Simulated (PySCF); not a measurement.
Excited-state calculation, with input and output: CH₅ClSi

System: CH₅ClSi.
Method: TDA (PBE0)/cc-pVDZ, RKS (PySCF 2.14.0).

The geometry comes from this level: PBE0-D4/def2-TZVP.

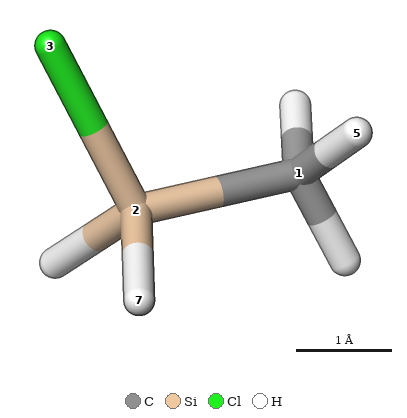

Figure 1. The input geometry (stick view, seen at a tilt; atoms are numbered from 1 in the order of the input).

## Key numbers

| quantity | value |
| --- | --- |
| outcome | converged |
| total energy | −790.534992 hartree |
| basis functions | 75 |
| HOMO | −8.63 eV |
| LUMO | 0.73 eV |
| dipole moment | 2.05 D |
| lowest excitation | 7.80 eV |
| hardware | 1 thread of Arm Neoverse V1, 24 GiB of memory available, shared host |
| wall time | 69 s |
| peak memory | 0.53 GiB |

## The input (run.py)
```python
from pyscf import gto, dft, tdscf

molecule = gto.Mole()
molecule.atom = 'start.xyz'
molecule.charge = 0
molecule.basis = 'cc-pvdz'
molecule.max_memory = 1860
molecule.verbose = 3
molecule.build()

calc0 = dft.RKS(molecule)
calc0.xc = 'pbe0'
calc0.grids.level = 4
calc0.conv_tol = 1e-10
calc0.kernel()
if not calc0.converged:
    calc0 = calc0.newton().run(calc0.mo_coeff, calc0.mo_occ)

energy = calc0.e_tot
print('E(%s) = %.9f' % ('PBE0', energy))

td = tdscf.TDA(calc0)
td.nstates = 3
td.kernel()
td.analyze()
roots = td.e * 27.211386
osc = td.oscillator_strength()
print('state   eV      nm      f')
for i, (w, f) in enumerate(zip(roots, osc), 1):
    print('%3d %9.4f %8.1f %9.5f' % (i, w, 1239.842 / w, f))
```

## File start.xyz
```
8
CH5ClSi
C     -0.612000     0.785400    -0.173000
Si     0.439700    -0.728800     0.049300
Cl     1.888000    -0.363900     1.471100
H     -1.381300     0.598900    -0.927600
H     -0.006500     1.632700    -0.500600
H     -1.105800     1.054800     0.762800
H      1.139100    -1.095500    -1.206300
H     -0.361200    -1.883600     0.524300
```

Launch command:
```bash
OMP_NUM_THREADS=1 python run.py
```

## What the program printed
```
converged SCF energy = -790.534991921376
E(PBE0) = -790.534991921
Excitation energies (eV)
[7.79893756 7.81932339 8.76184969]

** Singlet excitation energies and oscillator strengths **
state   eV      nm      f
  1    7.7989    159.0   0.00494
  2    7.8193    158.6   0.00560
  3    8.7618    141.5   0.00409
```

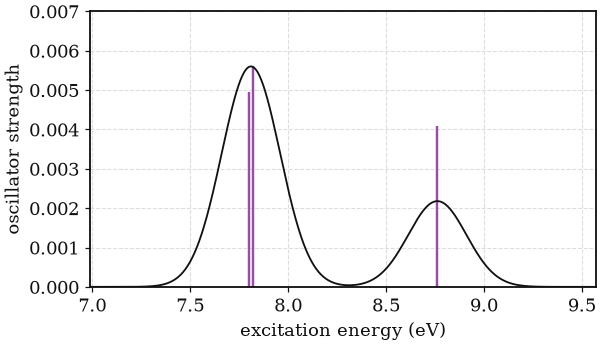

Figure 2. Computed excitations as sticks (degenerate states added up, dark ones marked on the axis), with a Gaussian envelope of 0.35 eV full width at half maximum, scaled to the tallest. Of the 3 states the lowest lies at 7.80 eV (f = 0.005); the strongest line is at 7.82 eV, or 159 nm (f = 0.006).

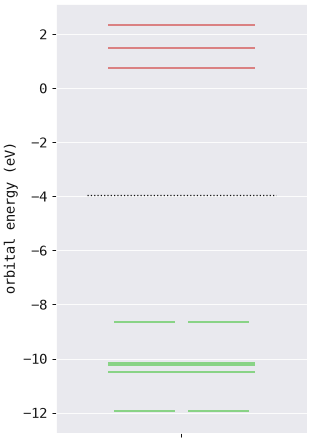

Figure 3. Orbital energies near the frontier; the dotted line parts filled from empty levels, and levels within 0.02 eV of each other stand side by side. Highest filled −8.63 eV, lowest empty 0.73 eV, 9.36 eV apart.
